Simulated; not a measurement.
# States layer by layer in Ir(511)

The density of states of Ir(511), projected onto the atoms of each layer (PBE, 22 × 10 k-points in the plane). Symbols along the top name the layers, the dashed line is the Fermi level. The brightest or darkest 1 % of values share one colour.

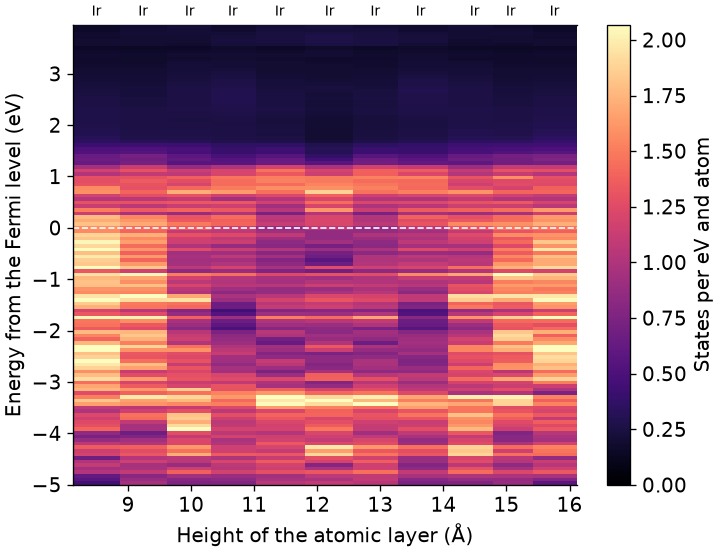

Within 1 eV of the Fermi level the lowest layer holds 1.63 states per eV and atom, the topmost 1.50 and the middle one 1.12. Near the lower face the layers keep the bulk's spacing, near the upper one they are relaxed. Spin–orbit coupling is left out.

Unless a measurement is named, the values are calculated.

Run time: 7 min on 4 threads of Arm Neoverse V1, shared host (SCF and DOS, PBE, Ir, 11 atoms, k-mesh 22×10×1, cutoff 420 eV).
